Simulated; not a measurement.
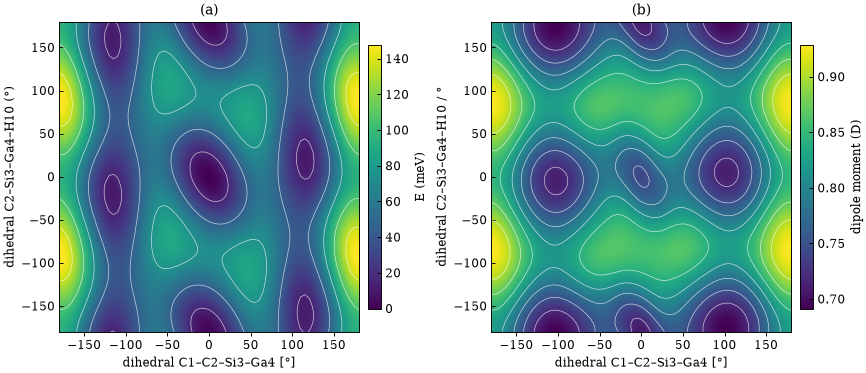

C₂H₇GaSi, SMILES C=C[SiH2][GaH2]. 
- First axis: dihedral C1–C2–Si3–Ga4. Second axis: dihedral C2–Si3–Ga4–H10.
- Nothing is relaxed (all other coordinates rigid).
- The scan uses an 18 × 18 grid.
- Energies are in meV, from the relaxed molecule at the same level.
- Method: RKS SPW92 (LDA)/def2-SVP.

Panel (a) is the energy; panel (b) is the computed dipole moment, in D.

The picture shows a smooth colour map with a few white contour lines. Between grid points the surface is interpolated.

**How does the dipole moment vary over the map, and what is it at the lowest grid point?**

Leaving out the highest fifth of the energies, it runs from 0.69 D at dihedral C1–C2–Si3–Ga4 = 100°, dihedral C2–Si3–Ga4–H10 = −180° to 0.86 D at dihedral C1–C2–Si3–Ga4 = 40°, dihedral C2–Si3–Ga4–H10 = −80°. At the lowest grid point, dihedral C1–C2–Si3–Ga4 = 0°, dihedral C2–Si3–Ga4–H10 = 0°, it is 0.74 D.

The run behind this (11 atoms in its input) took 16 min of wall time on one thread of Arm Neoverse V1. Launch command: `dft run input.yaml --threads 1 --pin off --max-ram 2560MiB --backend cpu --events-out ev --progress --plain --runs-dir out`. The host was shared with other jobs. The program was a development build.
